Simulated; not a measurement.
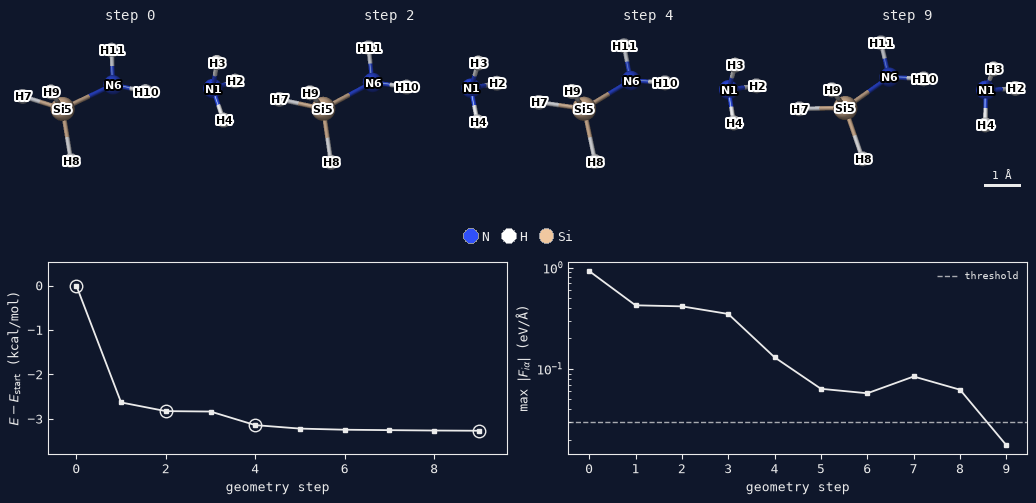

Frames of a relaxation of SiN2H8 (coarse preliminary run), marked on the history of the run. Style: ball-and-stick. Shown from a free direction.

Method: RKS PBE-D4/def2-SVP. Settings: force threshold 0.03 eV/Å; at most 250 steps.

Q: Describe the path.

A: The largest move after the best rigid fit is that of H4, 0.45 Å. By element the largest moves are H 0.45 Å, N 0.26 Å, Si 0.16 Å. Near-neighbour distances that change, for instance: Si5–H9 1.475 → 1.521 Å, Si5–H7 1.463 → 1.507 Å, N6–H10 1.016 → 1.042 Å, Si5–N6 1.716 → 1.738 Å. Among the angles between lasting bonds that change: N6–Si5–H7 105.8° → 109.5°, Si5–N6–H10 119.3° → 115.8°, H7–Si5–H8 112.3° → 109.2°. Over 9 geometry steps the energy falls by 3.27 kcal/mol. Largest force component: 0.93 eV/Å at the start, 0.018 eV/Å at the end. Cost: 6 s on 4 threads of Arm Neoverse V2, on a shared host. From step 0 to 2: H atoms move most (0.15 Å), energy −2.82 kcal/mol. From step 2 to 4: H8 moves most (0.15 Å), energy −0.32 kcal/mol. From step 4 to 9: H8 moves most (0.26 Å), energy −0.13 kcal/mol.
